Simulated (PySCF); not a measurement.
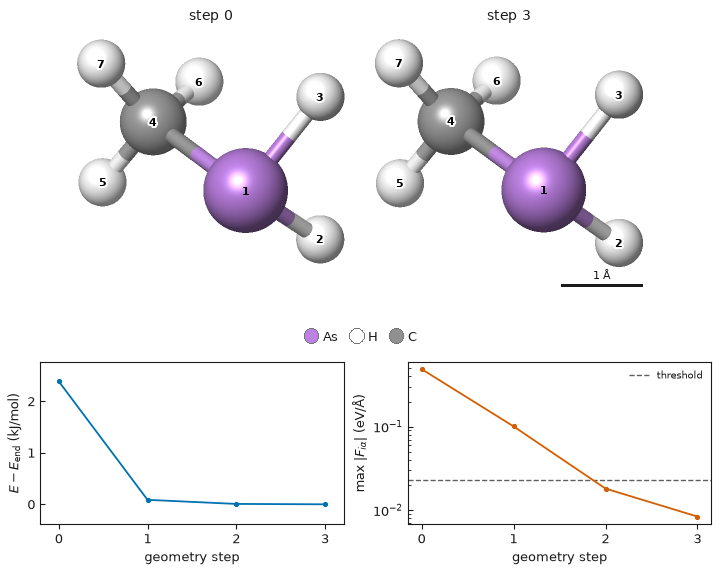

First and last geometry of a relaxation of CH5As, with the history of the run. A ball-and-stick model, seen at a tilt.

The start comes from GFN2-xTB.

Computed with PBE0-D3(BJ)/def2-SVP geometry optimisation, gas phase (PySCF). 

**What do the curves and the structures tell?**

It converged. The energy falls by 2.39 kJ/mol in 3 geometry steps. Largest force component: 0.49 eV/Å at the start, 0.0084 eV/Å at the end. The atom that moves furthest after the best rigid fit is H3 (0.048 Å). By element the largest moves are H 0.048 Å, As 0.014 Å, C 0.010 Å. Some distances before and after: As1–H2 1.502 → 1.527 Å, C4–H5 1.090 → 1.099 Å. Among the angles between lasting bonds that change: H2–As1–H3 89.1° → 91.9°.

Cost: the PBE0-D3(BJ)/def2-SVP geometry optimisation behind this (7 atoms in its input) took 7.7 s (wall time) on one thread (processor not recorded).
